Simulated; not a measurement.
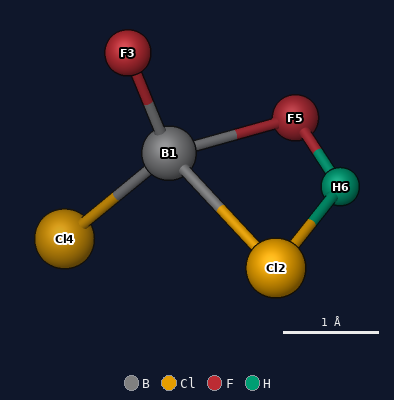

*The starting structure (ball-and-stick view, seen at a tilt; atoms are numbered from 1 in the order of the input).*

Bond lengths as drawn: B–Cl 1.77 to 2.04 Å, B–F 1.33 to 1.57 Å, Cl–H 1.60 Å and F–H 1.16 Å.

## Run report: BHCl2F2, molecular dynamics (part 1 of 5)

- system: BHCl2F2
- method: RKS PBE/6-31G*

It belongs to a series of runs on one base structure; here: dynamics from the highest image of the converged band. Figures and captions count atoms from 1; the log counts them from 0 in places.

The input:
```yaml
crystal:
  periodic: [false, false, false]
  atoms:
    - { symbol: B, position_ang: [-0.068591, -0.225049, 0.021963] }
    - { symbol: Cl, position_ang: [-0.053832, 0.234662, 2.010524] }
    - { symbol: F, position_ang: [1.124604, 0.011889, -0.516268] }
    - { symbol: Cl, position_ang: [-1.550143, 0.295954, -0.801839] }
    - { symbol: F, position_ang: [-0.158033, -1.736863, 0.446729] }
    - { symbol: H, position_ang: [-0.130407, -1.287395, 1.519591] }
basis:
  gaussian: { orbitals: "6-31G*" }
hamiltonian:
  xc: pbe
md:
  timestep: 0.5
  n_steps: 200
  ensemble: nve
  temperature: 100.0
  initial_velocities: maxwell_boltzmann
  seed: 5732
```

Hardware: 2 threads of Intel Xeon (Sapphire Rapids), 32 GiB of memory available, shared host.

Command:
```bash
dft run input.yaml --threads 2 --pin off --max-ram 3072MiB --backend cpu --events-out ev --progress --plain --runs-dir out
```

Log:
```
Engine: dft, x86_64-unknown-linux-gnu
Functional definition: PBE
  parameter kappa = 0.804
  parameter beta = 0.06672455060314922
  exchange = pbe_x(kappa = kappa, mu = beta*pi^2/3)
  correlation = pbe_c(beta = beta)
895 factors; their error is unknown
mean field evaluation 1: about -31155.6116 eV, gradient 3.2e1 eV
mean field evaluation 2: about -31152.1792 eV, gradient 5.8e1 eV
mean field evaluation 4: about -31157.2119 eV, gradient 1.2e0 eV
mean field evaluation 8: about -31157.2178 eV, gradient 7.2e-2 eV
mean field evaluation 16: about -31157.1706 eV, gradient 5.9e-5 eV
mean field -31157.17058023 eV, -1145.0048997348 hartree, gradient 5.9e-5 eV, S^2 0.000000; 0 other end points of the search recorded, 0 dependent functions left out
the calculation of the forces begins
reference -31157.17060139 eV, -1145.0049005124 hartree; 29, 29 occupied and 56, 56 virtual orbitals, 895 factors
md step     0: t =     0.00 fs  T =   100.0 K  F+E_penalty+E_count = -31157.17058023 eV  E_kin = 0.051704 eV  conserved = -31157.11887623 eV  (26 SCF iters)
these checks for a lower state are left out or cut short: starts, cluster_reference, orbital_swaps, neighbouring_geometries, increment
895 factors; their error is unknown
mean field -31157.17030899 eV, -1145.0048897668 hartree, gradient 1.2e-5 eV, S^2 0.000000; 0 other end points of the search recorded, 0 dependent functions left out
the calculation of the forces begins
reference -31157.17033016 eV, -1145.0048905447 hartree; 29, 29 occupied and 56, 56 virtual orbitals, 895 factors
md step     1: t =     0.50 fs  T =    99.5 K  F+E_penalty+E_count = -31157.17030899 eV  E_kin = 0.051433 eV  conserved = -31157.11887555 eV  (32 SCF iters)
[... from here on the SCF iterations and repeated set-up lines of each step are left out, up to the last step ...]
md step     2: t =     1.00 fs  T =    97.9 K  F+E_penalty+E_count = -31157.16950822 eV  E_kin = 0.050635 eV  conserved = -31157.11887280 eV  (32 SCF iters)
md step     3: t =     1.50 fs  T =    95.5 K  F+E_penalty+E_count = -31157.16822369 eV  E_kin = 0.049356 eV  conserved = -31157.11886809 eV  (32 SCF iters)
md step     4: t =     2.00 fs  T =    92.2 K  F+E_penalty+E_count = -31157.16653161 eV  E_kin = 0.047670 eV  conserved = -31157.11886174 eV  (32 SCF iters)
md step     5: t =     2.50 fs  T =    88.3 K  F+E_penalty+E_count = -31157.16453377 eV  E_kin = 0.045680 eV  conserved = -31157.11885413 eV  (32 SCF iters)
md step     6: t =     3.00 fs  T =    84.1 K  F+E_penalty+E_count = -31157.16235116 eV  E_kin = 0.043505 eV  conserved = -31157.11884589 eV  (32 SCF iters)
md step     7: t =     3.50 fs  T =    79.8 K  F+E_penalty+E_count = -31157.16011543 eV  E_kin = 0.041278 eV  conserved = -31157.11883753 eV  (31 SCF iters)
md step     8: t =     4.00 fs  T =    75.7 K  F+E_penalty+E_count = -31157.15796009 eV  E_kin = 0.039130 eV  conserved = -31157.11882963 eV  (32 SCF iters)
md step     9: t =     4.50 fs  T =    71.9 K  F+E_penalty+E_count = -31157.15601106 eV  E_kin = 0.037188 eV  conserved = -31157.11882277 eV  (23 SCF iters)
md step    10: t =     5.00 fs  T =    68.8 K  F+E_penalty+E_count = -31157.15437778 eV  E_kin = 0.035560 eV  conserved = -31157.11881741 eV  (23 SCF iters)
md step    11: t =     5.50 fs  T =    66.4 K  F+E_penalty+E_count = -31157.15314554 eV  E_kin = 0.034332 eV  conserved = -31157.11881394 eV  (22 SCF iters)
md step    12: t =     6.00 fs  T =    64.9 K  F+E_penalty+E_count = -31157.15236961 eV  E_kin = 0.033557 eV  conserved = -31157.11881259 eV  (22 SCF iters)
md step    13: t =     6.50 fs  T =    64.3 K  F+E_penalty+E_count = -31157.15207172 eV  E_kin = 0.033258 eV  conserved = -31157.11881339 eV  (22 SCF iters)
md step    14: t =     7.00 fs  T =    64.6 K  F+E_penalty+E_count = -31157.15223914 eV  E_kin = 0.033423 eV  conserved = -31157.11881625 eV  (23 SCF iters)
md step    15: t =     7.50 fs  T =    65.8 K  F+E_penalty+E_count = -31157.15282641 eV  E_kin = 0.034006 eV  conserved = -31157.11882088 eV  (23 SCF iters)
md step    16: t =     8.00 fs  T =    67.6 K  F+E_penalty+E_count = -31157.15375961 eV  E_kin = 0.034933 eV  conserved = -31157.11882692 eV  (22 SCF iters)
md step    17: t =     8.50 fs  T =    69.8 K  F+E_penalty+E_count = -31157.15494257 eV  E_kin = 0.036109 eV  conserved = -31157.11883385 eV  (23 SCF iters)
md step    18: t =     9.00 fs  T =    72.4 K  F+E_penalty+E_count = -31157.15626489 eV  E_kin = 0.037424 eV  conserved = -31157.11884125 eV  (32 SCF iters)
md step    19: t =     9.50 fs  T =    75.0 K  F+E_penalty+E_count = -31157.15761002 eV  E_kin = 0.038762 eV  conserved = -31157.11884832 eV  (27 SCF iters)
md step    20: t =    10.00 fs  T =    77.4 K  F+E_penalty+E_count = -31157.15886489 eV  E_kin = 0.040010 eV  conserved = -31157.11885481 eV  (31 SCF iters)
md step    21: t =    10.50 fs  T =    79.4 K  F+E_penalty+E_count = -31157.15992704 eV  E_kin = 0.041067 eV  conserved = -31157.11886000 eV  (31 SCF iters)
md step    22: t =    11.00 fs  T =    80.9 K  F+E_penalty+E_count = -31157.16071246 eV  E_kin = 0.041849 eV  conserved = -31157.11886373 eV  (32 SCF iters)
md step    23: t =    11.50 fs  T =    81.8 K  F+E_penalty+E_count = -31157.16116035 eV  E_kin = 0.042295 eV  conserved = -31157.11886585 eV  (31 SCF iters)
md step    24: t =    12.00 fs  T =    81.9 K  F+E_penalty+E_count = -31157.16123640 eV  E_kin = 0.042370 eV  conserved = -31157.11886620 eV  (31 SCF iters)
md step    25: t =    12.50 fs  T =    81.4 K  F+E_penalty+E_count = -31157.16093409 eV  E_kin = 0.042069 eV  conserved = -31157.11886473 eV  (31 SCF iters)
md step    26: t =    13.00 fs  T =    80.1 K  F+E_penalty+E_count = -31157.16027410 eV  E_kin = 0.041412 eV  conserved = -31157.11886167 eV  (31 SCF iters)
md step    27: t =    13.50 fs  T =    78.2 K  F+E_penalty+E_count = -31157.15930155 eV  E_kin = 0.040444 eV  conserved = -31157.11885747 eV  (31 SCF iters)
md step    28: t =    14.00 fs  T =    75.9 K  F+E_penalty+E_count = -31157.15808144 eV  E_kin = 0.039229 eV  conserved = -31157.11885234 eV  (30 SCF iters)
md step    29: t =    14.50 fs  T =    73.2 K  F+E_penalty+E_count = -31157.15669365 eV  E_kin = 0.037847 eV  conserved = -31157.11884663 eV  (32 SCF iters)
md step    30: t =    15.00 fs  T =    70.4 K  F+E_penalty+E_count = -31157.15522699 eV  E_kin = 0.036386 eV  conserved = -31157.11884083 eV  (31 SCF iters)
md step    31: t =    15.50 fs  T =    67.6 K  F+E_penalty+E_count = -31157.15377262 eV  E_kin = 0.034937 eV  conserved = -31157.11883528 eV  (32 SCF iters)
md step    32: t =    16.00 fs  T =    65.0 K  F+E_penalty+E_count = -31157.15241811 eV  E_kin = 0.033588 eV  conserved = -31157.11883034 eV  (32 SCF iters)
md step    33: t =    16.50 fs  T =    62.7 K  F+E_penalty+E_count = -31157.15124190 eV  E_kin = 0.032416 eV  conserved = -31157.11882630 eV  (31 SCF iters)
md step    34: t =    17.00 fs  T =    60.9 K  F+E_penalty+E_count = -31157.15030870 eV  E_kin = 0.031485 eV  conserved = -31157.11882339 eV  (31 SCF iters)
md step    35: t =    17.50 fs  T =    59.7 K  F+E_penalty+E_count = -31157.14966618 eV  E_kin = 0.030844 eV  conserved = -31157.11882170 eV  (31 SCF iters)
md step    36: t =    18.00 fs  T =    59.0 K  F+E_penalty+E_count = -31157.14934315 eV  E_kin = 0.030522 eV  conserved = -31157.11882130 eV  (30 SCF iters)
md step    37: t =    18.50 fs  T =    59.0 K  F+E_penalty+E_count = -31157.14934888 eV  E_kin = 0.030527 eV  conserved = -31157.11882171 eV  (27 SCF iters)
md step    38: t =    19.00 fs  T =    59.7 K  F+E_penalty+E_count = -31157.14967622 eV  E_kin = 0.030853 eV  conserved = -31157.11882346 eV  (31 SCF iters)
md step    39: t =    19.50 fs  T =    60.9 K  F+E_penalty+E_count = -31157.15030263 eV  E_kin = 0.031477 eV  conserved = -31157.11882590 eV  (31 SCF iters)
md step    40: t =    20.00 fs  T =    62.6 K  F+E_penalty+E_count = -31157.15119624 eV  E_kin = 0.032368 eV  conserved = -31157.11882866 eV  (31 SCF iters)
md step    41: t =    20.50 fs  T =    64.8 K  F+E_penalty+E_count = -31157.15232137 eV  E_kin = 0.033490 eV  conserved = -31157.11883132 eV  (31 SCF iters)
md step    42: t =    21.00 fs  T =    67.3 K  F+E_penalty+E_count = -31157.15364473 eV  E_kin = 0.034811 eV  conserved = -31157.11883350 eV  (30 SCF iters)
md step    43: t =    21.50 fs  T =    70.2 K  F+E_penalty+E_count = -31157.15514128 eV  E_kin = 0.036306 eV  conserved = -31157.11883489 eV  (31 SCF iters)
md step    44: t =    22.00 fs  T =    73.4 K  F+E_penalty+E_count = -31157.15679838 eV  E_kin = 0.037963 eV  conserved = -31157.11883538 eV  (31 SCF iters)
md step    45: t =    22.50 fs  T =    76.9 K  F+E_penalty+E_count = -31157.15861716 eV  E_kin = 0.039782 eV  conserved = -31157.11883488 eV  (30 SCF iters)
md step    46: t =    23.00 fs  T =    80.8 K  F+E_penalty+E_count = -31157.16061098 eV  E_kin = 0.041777 eV  conserved = -31157.11883411 eV  (31 SCF iters)
md step    47: t =    23.50 fs  T =    85.0 K  F+E_penalty+E_count = -31157.16279827 eV  E_kin = 0.043965 eV  conserved = -31157.11883349 eV  (31 SCF iters)
md step    48: t =    24.00 fs  T =    89.7 K  F+E_penalty+E_count = -31157.16519330 eV  E_kin = 0.046360 eV  conserved = -31157.11883332 eV  (30 SCF iters)
md step    49: t =    24.50 fs  T =    94.7 K  F+E_penalty+E_count = -31157.16779658 eV  E_kin = 0.048962 eV  conserved = -31157.11883505 eV  (31 SCF iters)
md step    50: t =    25.00 fs  T =   100.1 K  F+E_penalty+E_count = -31157.17058271 eV  E_kin = 0.051744 eV  conserved = -31157.11883858 eV  (31 SCF iters)
md step    51: t =    25.50 fs  T =   105.7 K  F+E_penalty+E_count = -31157.17349698 eV  E_kin = 0.054653 eV  conserved = -31157.11884389 eV  (30 SCF iters)
md step    52: t =    26.00 fs  T =   111.4 K  F+E_penalty+E_count = -31157.17645692 eV  E_kin = 0.057606 eV  conserved = -31157.11885043 eV  (31 SCF iters)
md step    53: t =    26.50 fs  T =   117.0 K  F+E_penalty+E_count = -31157.17936232 eV  E_kin = 0.060505 eV  conserved = -31157.11885692 eV  (31 SCF iters)
md step    54: t =    27.00 fs  T =   122.3 K  F+E_penalty+E_count = -31157.18211307 eV  E_kin = 0.063251 eV  conserved = -31157.11886188 eV  (30 SCF iters)
md step    55: t =    27.50 fs  T =   127.2 K  F+E_penalty+E_count = -31157.18463074 eV  E_kin = 0.065767 eV  conserved = -31157.11886384 eV  (27 SCF iters)
md step    56: t =    28.00 fs  T =   131.6 K  F+E_penalty+E_count = -31157.18688044 eV  E_kin = 0.068018 eV  conserved = -31157.11886242 eV  (31 SCF iters)
md step    57: t =    28.50 fs  T =   135.4 K  F+E_penalty+E_count = -31157.18888532 eV  E_kin = 0.070028 eV  conserved = -31157.11885699 eV  (30 SCF iters)
md step    58: t =    29.00 fs  T =   139.0 K  F+E_penalty+E_count = -31157.19073423 eV  E_kin = 0.071887 eV  conserved = -31157.11884752 eV  (31 SCF iters)
md step    59: t =    29.50 fs  T =   142.6 K  F+E_penalty+E_count = -31157.19257837 eV  E_kin = 0.073743 eV  conserved = -31157.11883506 eV  (30 SCF iters)
md step    60: t =    30.00 fs  T =   146.6 K  F+E_penalty+E_count = -31157.19461580 eV  E_kin = 0.075795 eV  conserved = -31157.11882115 eV  (31 SCF iters)
md step    61: t =    30.50 fs  T =   151.4 K  F+E_penalty+E_count = -31157.19706728 eV  E_kin = 0.078260 eV  conserved = -31157.11880764 eV  (30 SCF iters)
md step    62: t =    31.00 fs  T =   157.3 K  F+E_penalty+E_count = -31157.20014589 eV  E_kin = 0.081349 eV  conserved = -31157.11879681 eV  (30 SCF iters)
md step    63: t =    31.50 fs  T =   164.8 K  F+E_penalty+E_count = -31157.20402336 eV  E_kin = 0.085233 eV  conserved = -31157.11879067 eV  (31 SCF iters)
md step    64: t =    32.00 fs  T =   174.1 K  F+E_penalty+E_count = -31157.20879880 eV  E_kin = 0.090008 eV  conserved = -31157.11879084 eV  (30 SCF iters)
md step    65: t =    32.50 fs  T =   185.0 K  F+E_penalty+E_count = -31157.21447379 eV  E_kin = 0.095676 eV  conserved = -31157.11879821 eV  (31 SCF iters)
md step    66: t =    33.00 fs  T =   197.5 K  F+E_penalty+E_count = -31157.22093956 eV  E_kin = 0.102127 eV  conserved = -31157.11881261 eV  (29 SCF iters)
md step    67: t =    33.50 fs  T =   211.1 K  F+E_penalty+E_count = -31157.22798144 eV  E_kin = 0.109149 eV  conserved = -31157.11883250 eV  (29 SCF iters)
md step    68: t =    34.00 fs  T =   225.2 K  F+E_penalty+E_count = -31157.23530517 eV  E_kin = 0.116450 eV  conserved = -31157.11885478 eV  (29 SCF iters)
md step    69: t =    34.50 fs  T =   239.3 K  F+E_penalty+E_count = -31157.24258671 eV  E_kin = 0.123712 eV  conserved = -31157.11887513 eV  (30 SCF iters)
md step    70: t =    35.00 fs  T =   252.7 K  F+E_penalty+E_count = -31157.24954021 eV  E_kin = 0.130652 eV  conserved = -31157.11888857 eV  (29 SCF iters)
md step    71: t =    35.50 fs  T =   265.2 K  F+E_penalty+E_count = -31157.25599108 eV  E_kin = 0.137100 eV  conserved = -31157.11889150 eV  (29 SCF iters)
md step    72: t =    36.00 fs  T =   276.7 K  F+E_penalty+E_count = -31157.26192848 eV  E_kin = 0.143045 eV  conserved = -31157.11888322 eV  (30 SCF iters)
md step    73: t =    36.50 fs  T =   287.5 K  F+E_penalty+E_count = -31157.26751069 eV  E_kin = 0.148643 eV  conserved = -31157.11886728 eV  (27 SCF iters)
md step    74: t =    37.00 fs  T =   298.1 K  F+E_penalty+E_count = -31157.27300471 eV  E_kin = 0.154153 eV  conserved = -31157.11885133 eV  (29 SCF iters)
md step    75: t =    37.50 fs  T =   309.1 K  F+E_penalty+E_count = -31157.27866787 eV  E_kin = 0.159823 eV  conserved = -31157.11884447 eV  (29 SCF iters)
md step    76: t =    38.00 fs  T =   320.6 K  F+E_penalty+E_count = -31157.28461222 eV  E_kin = 0.165760 eV  conserved = -31157.11885218 eV  (31 SCF iters)
md step    77: t =    38.50 fs  T =   332.4 K  F+E_penalty+E_count = -31157.29071763 eV  E_kin = 0.171843 eV  conserved = -31157.11887441 eV  (30 SCF iters)
md step    78: t =    39.00 fs  T =   343.8 K  F+E_penalty+E_count = -31157.29663956 eV  E_kin = 0.177736 eV  conserved = -31157.11890405 eV  (30 SCF iters)
md step    79: t =    39.50 fs  T =   353.9 K  F+E_penalty+E_count = -31157.30192114 eV  E_kin = 0.182991 eV  conserved = -31157.11893008 eV  (30 SCF iters)
md step    80: t =    40.00 fs  T =   362.1 K  F+E_penalty+E_count = -31157.30616334 eV  E_kin = 0.187221 eV  conserved = -31157.11894248 eV  (30 SCF iters)
md step    81: t =    40.50 fs  T =   367.9 K  F+E_penalty+E_count = -31157.30918052 eV  E_kin = 0.190244 eV  conserved = -31157.11893619 eV  (31 SCF iters)
md step    82: t =    41.00 fs  T =   371.7 K  F+E_penalty+E_count = -31157.31107961 eV  E_kin = 0.192167 eV  conserved = -31157.11891262 eV  (30 SCF iters)
md step    83: t =    41.50 fs  T =   374.0 K  F+E_penalty+E_count = -31157.31223841 eV  E_kin = 0.193360 eV  conserved = -31157.11887882 eV  (31 SCF iters)
md step    84: t =    42.00 fs  T =   375.9 K  F+E_penalty+E_count = -31157.31319669 eV  E_kin = 0.194352 eV  conserved = -31157.11884458 eV  (30 SCF iters)
md step    85: t =    42.50 fs  T =   378.5 K  F+E_penalty+E_count = -31157.31450019 eV  E_kin = 0.195681 eV  conserved = -31157.11881967 eV  (31 SCF iters)
md step    86: t =    43.00 fs  T =   382.4 K  F+E_penalty+E_count = -31157.31654444 eV  E_kin = 0.197733 eV  conserved = -31157.11881179 eV  (29 SCF iters)
md step    87: t =    43.50 fs  T =   388.0 K  F+E_penalty+E_count = -31157.31945884 eV  E_kin = 0.200635 eV  conserved = -31157.11882346 eV  (30 SCF iters)
md step    88: t =    44.00 fs  T =   395.0 K  F+E_penalty+E_count = -31157.32306812 eV  E_kin = 0.204217 eV  conserved = -31157.11885110 eV  (31 SCF iters)
md step    89: t =    44.50 fs  T =   402.4 K  F+E_penalty+E_count = -31157.32695087 eV  E_kin = 0.208066 eV  conserved = -31157.11888517 eV  (30 SCF iters)
md step    90: t =    45.00 fs  T =   409.4 K  F+E_penalty+E_count = -31157.33059384 eV  E_kin = 0.211682 eV  conserved = -31157.11891153 eV  (31 SCF iters)
md step    91: t =    45.50 fs  T =   415.2 K  F+E_penalty+E_count = -31157.33361053 eV  E_kin = 0.214694 eV  conserved = -31157.11891666 eV  (27 SCF iters)
md step    92: t =    46.00 fs  T =   419.8 K  F+E_penalty+E_count = -31157.33594613 eV  E_kin = 0.217052 eV  conserved = -31157.11889454 eV  (31 SCF iters)
md step    93: t =    46.50 fs  T =   423.8 K  F+E_penalty+E_count = -31157.33796398 eV  E_kin = 0.219112 eV  conserved = -31157.11885192 eV  (30 SCF iters)
md step    94: t =    47.00 fs  T =   428.4 K  F+E_penalty+E_count = -31157.34033193 eV  E_kin = 0.221523 eV  conserved = -31157.11880852 eV  (29 SCF iters)
md step    95: t =    47.50 fs  T =   435.0 K  F+E_penalty+E_count = -31157.34371701 eV  E_kin = 0.224929 eV  conserved = -31157.11878816 eV  (30 SCF iters)
md step    96: t =    48.00 fs  T =   444.1 K  F+E_penalty+E_count = -31157.34842663 eV  E_kin = 0.229622 eV  conserved = -31157.11880450 eV  (31 SCF iters)
md step    97: t =    48.50 fs  T =   455.2 K  F+E_penalty+E_count = -31157.35420476 eV  E_kin = 0.235353 eV  conserved = -31157.11885176 eV  (31 SCF iters)
md step    98: t =    49.00 fs  T =   466.9 K  F+E_penalty+E_count = -31157.36031965 eV  E_kin = 0.241411 eV  conserved = -31157.11890845 eV  (31 SCF iters)
md step    99: t =    49.50 fs  T =   477.6 K  F+E_penalty+E_count = -31157.36589805 eV  E_kin = 0.246949 eV  conserved = -31157.11894858 eV  (30 SCF iters)
md step   100: t =    50.00 fs  T =   486.2 K  F+E_penalty+E_count = -31157.37031921 eV  E_kin = 0.251363 eV  conserved = -31157.11895667 eV  (30 SCF iters)
md step   101: t =    50.50 fs  T =   492.3 K  F+E_penalty+E_count = -31157.37345718 eV  E_kin = 0.254524 eV  conserved = -31157.11893312 eV  (30 SCF iters)
md step   102: t =    51.00 fs  T =   496.6 K  F+E_penalty+E_count = -31157.37567848 eV  E_kin = 0.256787 eV  conserved = -31157.11889171 eV  (31 SCF iters)
md step   103: t =    51.50 fs  T =   500.5 K  F+E_penalty+E_count = -31157.37763123 eV  E_kin = 0.258779 eV  conserved = -31157.11885183 eV  (29 SCF iters)
md step   104: t =    52.00 fs  T =   505.0 K  F+E_penalty+E_count = -31157.37994228 eV  E_kin = 0.261112 eV  conserved = -31157.11883057 eV  (29 SCF iters)
md step   105: t =    52.50 fs  T =   510.8 K  F+E_penalty+E_count = -31157.38294638 eV  E_kin = 0.264109 eV  conserved = -31157.11883734 eV  (29 SCF iters)
md step   106: t =    53.00 fs  T =   517.7 K  F+E_penalty+E_count = -31157.38653845 eV  E_kin = 0.267668 eV  conserved = -31157.11887059 eV  (30 SCF iters)
md step   107: t =    53.50 fs  T =   524.7 K  F+E_penalty+E_count = -31157.39019877 eV  E_kin = 0.271281 eV  conserved = -31157.11891811 eV  (29 SCF iters)
md step   108: t =    54.00 fs  T =   530.4 K  F+E_penalty+E_count = -31157.39319149 eV  E_kin = 0.274232 eV  conserved = -31157.11895940 eV  (30 SCF iters)
md step   109: t =    54.50 fs  T =   533.6 K  F+E_penalty+E_count = -31157.39488737 eV  E_kin = 0.275914 eV  conserved = -31157.11897299 eV  (29 SCF iters)
md step   110: t =    55.00 fs  T =   534.1 K  F+E_penalty+E_count = -31157.39509555 eV  E_kin = 0.276149 eV  conserved = -31157.11894664 eV  (26 SCF iters)
md step   111: t =    55.50 fs  T =   532.6 K  F+E_penalty+E_count = -31157.39424487 eV  E_kin = 0.275358 eV  conserved = -31157.11888656 eV  (31 SCF iters)
md step   112: t =    56.00 fs  T =   530.8 K  F+E_penalty+E_count = -31157.39327743 eV  E_kin = 0.274459 eV  conserved = -31157.11881848 eV  (30 SCF iters)
md step   113: t =    56.50 fs  T =   530.9 K  F+E_penalty+E_count = -31157.39324724 eV  E_kin = 0.274471 eV  conserved = -31157.11877593 eV  (31 SCF iters)
```
